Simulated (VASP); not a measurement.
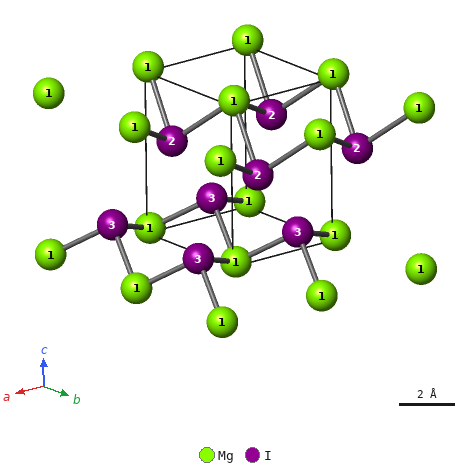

**Figure 1.** The input geometry (ball-and-stick view of the cell of the calculation, set on other vectors, repeated 2 × 2 × 1, seen at an oblique angle; atoms are numbered from 1 in the order of the input).

# Run report: MgI2, single-point calculation

MgI2 (P1, 3 atoms in the cell), computed with DFT, PBE, plane waves, PAW (VASP 6.6.1).

The structure was built on a prototype by a generator. It belongs to a series of runs on one base structure; here: strained and displaced.

**INCAR**
```
ENCUT = 520.000000
SIGMA = 0.020000
EDIFF = 1.00e-07
GGA = PE
PREC = Accurate
IBRION = -1
ISIF = 2
ISMEAR = -1
NBANDS = 15
NELM = 120
NSW = 0
LASPH = .TRUE.
LCHARG = .TRUE.
LELF = .TRUE.
LWAVE = .FALSE.
LREAL = .FALSE.
```

**KPOINTS**
```
KPOINTS created by Atomic Simulation Environment
0
Gamma
6 6 4
0 0 0
```

**POSCAR**
```
Mg I
 1.0000000000000000
     4.0816999999999997    0.1165000000000000   -0.0252000000000000
    -1.9399000000000000    3.5375999999999999   -0.0918000000000000
    -0.0416000000000000   -0.1993000000000000    6.8068000000000000
 Mg  I
   1   2
Cartesian
 -0.0980477000000000 -0.0798883100000000  6.6207108799999999
 -0.0015249699999998  2.4204538599999998  1.5364514199999999
  1.9720038000000002  1.2274131099999999  5.2144340799999993
```

Launch command:
```bash
mpirun -np 1 vasp_std
```

**OSZICAR**
```
N       E                     dE             d eps       ncg     rms          rms(c)
DAV:   1     0.753822742679E+02    0.75382E+02   -0.57303E+03  2288   0.838E+02
DAV:   2    -0.173404870825E+01   -0.77116E+02   -0.70253E+02  3114   0.132E+02
DAV:   3    -0.746061242656E+01   -0.57266E+01   -0.57057E+01  3078   0.416E+01
DAV:   4    -0.757246146688E+01   -0.11185E+00   -0.11184E+00  3247   0.685E+00
DAV:   5    -0.757353424461E+01   -0.10728E-02   -0.10728E-02  3106   0.606E-01    0.438E+00
DAV:   6    -0.744084902076E+01    0.13269E+00   -0.10687E-01  2924   0.189E+00    0.289E+00
DAV:   7    -0.740972037803E+01    0.31129E-01   -0.16679E-01  3155   0.229E+00    0.752E-01
DAV:   8    -0.740769612286E+01    0.20243E-02   -0.19798E-02  2504   0.797E-01    0.438E-01
DAV:   9    -0.740780085891E+01   -0.10474E-03   -0.95421E-04  3260   0.230E-01    0.749E-02
DAV:  10    -0.740769973583E+01    0.10112E-03   -0.40112E-04  2448   0.104E-01    0.326E-02
DAV:  11    -0.740770389744E+01   -0.41616E-05   -0.21831E-05  3155   0.323E-02    0.136E-02
DAV:  12    -0.740770596957E+01   -0.20721E-05   -0.12742E-05  2983   0.259E-02    0.542E-03
DAV:  13    -0.740770629908E+01   -0.32951E-06   -0.25791E-06  2868   0.946E-03    0.248E-03
DAV:  14    -0.740770621824E+01    0.80845E-07   -0.14998E-07  2497   0.259E-03
   1 F= -.74077062E+01 E0= -.74077062E+01  d E =-.421934E-11
```

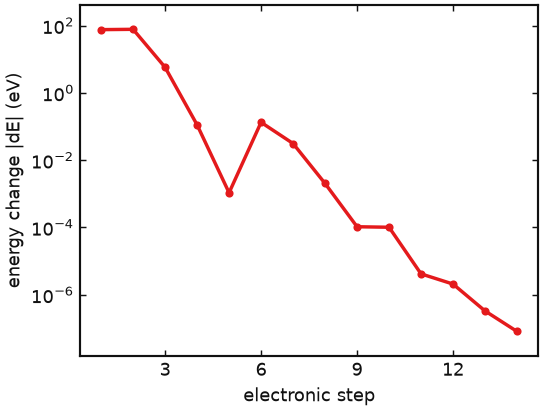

**Figure 2.** Convergence of the self-consistent field: energy change |dE| against the electronic step. It takes 14 electronic steps. The density is held fixed in the first few steps, and dE rises again when its update begins.

**Parts of OUTCAR**
```
k-points           NKPTS =     76   k-points in BZ     NKDIM =     76   number of bands    NBANDS=     15

   NELECT =      16.0000    total number of electrons

   dimension x,y,z NGX =    30 NGY =   30 NGZ =   54
   dimension x,y,z NGXF=    60 NGYF=   60 NGZF=  108

  energy-cutoff  :      520.00
  volume of cell :       99.74
      direct lattice vectors                 reciprocal lattice vectors
     4.081700000  0.116500000 -0.025200000     0.241249130  0.132431732  0.005351943
    -1.939900000  3.537600000 -0.091800000    -0.007900485  0.278555556  0.008107696
    -0.041600000 -0.199300000  6.806800000     0.000786598  0.004247029  0.147041070

 k-points in reciprocal lattice and weights: KPOINTS created by Atomic Simulation Env
   0.00000000  0.00000000  0.00000000       0.007
   0.16666667  0.00000000  0.00000000       0.014
   0.33333333  0.00000000  0.00000000       0.014
   0.50000000  0.00000000  0.00000000       0.007
   0.00000000  0.16666667 -0.00000000       0.014
   0.16666667  0.16666667 -0.00000000       0.014
   0.33333333  0.16666667  0.00000000       0.014
   0.50000000  0.16666667 -0.00000000       0.014
  -0.33333333  0.16666667  0.00000000       0.014
  -0.16666667  0.16666667 -0.00000000       0.014
   0.00000000  0.33333333 -0.00000000       0.014
   0.16666667  0.33333333  0.00000000       0.014
   0.33333333  0.33333333  0.00000000       0.014
   0.50000000  0.33333333  0.00000000       0.014
  -0.33333333  0.33333333  0.00000000       0.014
  -0.16666667  0.33333333  0.00000000       0.014
   0.00000000  0.50000000  0.00000000       0.007
   0.16666667  0.50000000  0.00000000       0.014
   0.33333333  0.50000000  0.00000000       0.014
   0.50000000  0.50000000  0.00000000       0.007
   0.00000000 -0.00000000  0.25000000       0.014
   0.16666667 -0.00000000  0.25000000       0.014
   0.33333333 -0.00000000  0.25000000       0.014
   0.50000000  0.00000000  0.25000000       0.014
  -0.33333333  0.00000000  0.25000000       0.014
  -0.16666667 -0.00000000  0.25000000       0.014
  -0.00000000  0.16666667  0.25000000       0.014
   0.16666667  0.16666667  0.25000000       0.014
   0.33333333  0.16666667  0.25000000       0.014
   0.50000000  0.16666667  0.25000000       0.014
  -0.33333333  0.16666667  0.25000000       0.014
  -0.16666667  0.16666667  0.25000000       0.014
   0.00000000  0.33333333  0.25000000       0.014
   0.16666667  0.33333333  0.25000000       0.014
   0.33333333  0.33333333  0.25000000       0.014
   0.50000000  0.33333333  0.25000000       0.014
  -0.33333333  0.33333333  0.25000000       0.014
  -0.16666667  0.33333333  0.25000000       0.014
  -0.00000000  0.50000000  0.25000000       0.014
   0.16666667  0.50000000  0.25000000       0.014
   0.33333333  0.50000000  0.25000000       0.014
   0.50000000  0.50000000  0.25000000       0.014
  -0.33333333  0.50000000  0.25000000       0.014
  -0.16666667  0.50000000  0.25000000       0.014
  -0.00000000 -0.33333333  0.25000000       0.014
   0.16666667 -0.33333333  0.25000000       0.014
   0.33333333 -0.33333333  0.25000000       0.014
   0.50000000 -0.33333333  0.25000000       0.014
  -0.33333333 -0.33333333  0.25000000       0.014
  -0.16666667 -0.33333333  0.25000000       0.014
  -0.00000000 -0.16666667  0.25000000       0.014
   0.16666667 -0.16666667  0.25000000       0.014
   0.33333333 -0.16666667  0.25000000       0.014
   0.50000000 -0.16666667  0.25000000       0.014
  -0.33333333 -0.16666667  0.25000000       0.014
  -0.16666667 -0.16666667  0.25000000       0.014
   0.00000000 -0.00000000  0.50000000       0.007
   0.16666667 -0.00000000  0.50000000       0.014
   0.33333333  0.00000000  0.50000000       0.014
   0.50000000 -0.00000000  0.50000000       0.007
  -0.00000000  0.16666667  0.50000000       0.014
   0.16666667  0.16666667  0.50000000       0.014
   0.33333333  0.16666667  0.50000000       0.014
   0.50000000  0.16666667  0.50000000       0.014
  -0.33333333  0.16666667  0.50000000       0.014
  -0.16666667  0.16666667  0.50000000       0.014
   0.00000000  0.33333333  0.50000000       0.014
   0.16666667  0.33333333  0.50000000       0.014
   0.33333333  0.33333333  0.50000000       0.014
   0.50000000  0.33333333  0.50000000       0.014
  -0.33333333  0.33333333  0.50000000       0.014
  -0.16666667  0.33333333  0.50000000       0.014
   0.00000000  0.50000000  0.50000000       0.007
   0.16666667  0.50000000  0.50000000       0.014
   0.33333333  0.50000000  0.50000000       0.014
   0.50000000  0.50000000  0.50000000       0.007

 E-fermi :   3.3965

 k-point     1 :       0.0000    0.0000    0.0000
  band No.  band energies     occupation
      1     -10.0100      2.00000
      2      -8.6735      2.00000
      3      -1.0893      2.00000
      4       1.4090      2.00000
      5       1.6516      2.00000
      6       2.6184      2.00000
      7       2.6462      2.00000
      8       2.9618      2.00000
      9       6.3213      0.00000
     10       7.3410      0.00000
     11       8.7295      0.00000
     12       9.3375      0.00000
     13       9.9921      0.00000
     14      10.4457      0.00000
     15      11.1409      0.00000

 k-point     2 :       0.1667    0.0000    0.0000
  band No.  band energies     occupation
      1      -9.8763      2.00000
      2      -8.5978      2.00000
      3      -0.9224      2.00000
      4       0.5084      2.00000
      5       1.3582      2.00000
      6       1.8760      2.00000
      7       2.5403      2.00000
      8       2.7507      2.00000
      9       7.1751      0.00000
     10       8.0248      0.00000
     11       8.5303      0.00000
     12       9.6464      0.00000
     13       9.8375      0.00000
     14      10.6575      0.00000
     15      10.9723      0.00000

 k-point     3 :       0.3333    0.0000    0.0000
  band No.  band energies     occupation
      1      -9.5719      2.00000
      2      -8.4488      2.00000
      3      -1.0758      2.00000
      4      -0.3050      2.00000
      5       0.7736      2.00000
      6       1.0153      2.00000
      7       2.1366      2.00000
      8       2.5131      2.00000
      9       6.6326      0.00000
     10       8.0857      0.00000
     11       8.8637      0.00000
     12      10.0683      0.00000
     13      10.3768      0.00000
     14      11.0946      0.00000
     15      11.5921      0.00000

 k-point     4 :       0.5000    0.0000    0.0000
  band No.  band energies     occupation
      1      -9.3934      2.00000
      2      -8.3806      2.00000
      3      -1.5637      2.00000
      4      -0.3624      2.00000
      5       0.7354      2.00000
      6       0.8581      2.00000
      7       1.7020      2.00000
      8       2.3961      2.00000
      9       6.2733      0.00000
     10       7.8467      0.00000
     11       8.5995      0.00000
     12      10.0509      0.00000
     13      10.6787      0.00000
     14      11.9374      0.00000
     15      12.3497      0.00000

 k-point     5 :       0.0000    0.1667   -0.0000
  band No.  band energies     occupation
      1      -9.8712      2.00000
      2      -8.5862      2.00000
      3      -0.9046      2.00000
      4       0.4574      2.00000
      5       1.3581      2.00000
      6       1.7847      2.00000
      7       2.5370      2.00000
      8       2.8056      2.00000
      9       7.2801      0.00000
     10       7.9470      0.00000
     11       8.7619      0.00000
     12       9.4499      0.00000
     13       9.6104      0.00000
     14      10.7272      0.00000
     15      11.1271      0.00000

 [... the levels of 70 k-points are left out ...]

 k-point    76 :       0.5000    0.5000    0.5000
  band No.  band energies     occupation
      1      -9.2776      2.00000
      2      -8.2822      2.00000
      3      -1.6467      2.00000
      4      -0.6336      2.00000
      5       0.4745      2.00000
      6       1.4573      2.00000
      7       1.8216      2.00000
      8       1.9258      2.00000
      9       5.9484      0.00000
     10       7.4599      0.00000
     11       8.5445      0.00000
     12       8.7544      0.00000
     13      10.2546      0.00000
     14      12.1130      0.00000
     15      12.6981      0.00000

  Total        2.5233128      2.6497231      2.5624092     -0.6140840      0.8801242      0.2643002
  in kB       40.5345923     42.5652526     41.1626382     -9.8646693     14.1383482      4.2457284
  external PRESSURE =      41.4208277 kB  Pullay stress =       0.0000000 kB

 POSITION                                       TOTAL-FORCE (eV/Angst)
 -----------------------------------------------------------------------------------
     -0.09805     -0.07989      6.62071         0.200731      0.164045      1.338527
     -0.00152      2.42045      1.53645        -0.017027      0.212928      0.069548
      1.97200      1.22741      5.21443        -0.183704     -0.376972     -1.408075
 -----------------------------------------------------------------------------------
    total drift:                               -0.000002     -0.000134     -0.000045

  FREE ENERGIE OF THE ION-ELECTRON SYSTEM (eV)
  ---------------------------------------------------
  free  energy   TOTEN  =        -7.4077062182 eV

  energy  without entropy=       -7.4077062182  energy(sigma->0) =       -7.40770622
```

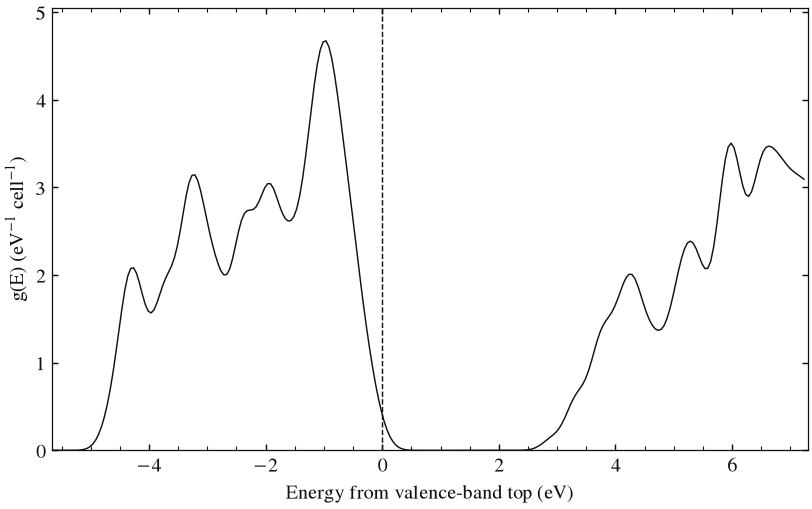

**Figure 3.** Density of states (the curve is built from the levels of the k mesh with Gaussians 0.4 eV wide, which also blur the band edges), with energies from the valence-band top. There is a gap of 2.90 eV on the k-point mesh. Small ripples come from the finite k-point mesh.

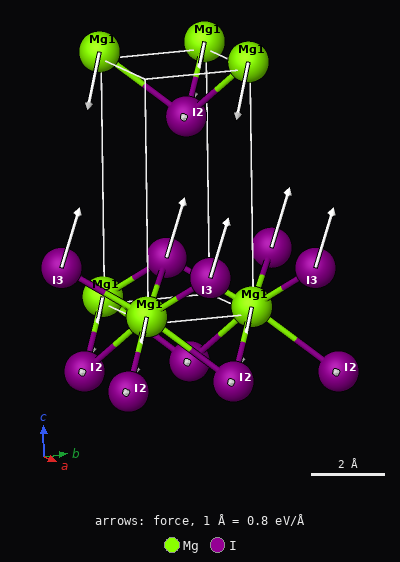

**Figure 4.** Forces on the atoms as white arrows (ball-and-stick view of the cell of the calculation, set on other vectors, seen slightly off an axis; bonded neighbours outside the cell are drawn too; atoms are numbered from 1 in the order of the input). The largest act on I3 (1.47 eV/Å); Mg1 (1.36 eV/Å). The geometry is not a stationary point of this energy.

**Results in brief**

```csv
quantity,value
outcome,converged
space group (tolerance 0.01 Å),P1 (1)
electrons treated,16
free energy,−7.4077 eV
Fermi energy,3.397 eV
band gap,2.90 eV
pressure,4.14 GPa
largest force (length of the vector),1.469 eV/Å
hardware,"1 CPU thread, shared host"
wall time,45 s
peak memory,0.28 GiB
```

**Notes**

Spin-orbit coupling is left out, which matters for I.

Hardware used: one MPI rank of Intel Xeon 6975P-C. The machine was shared with other jobs.
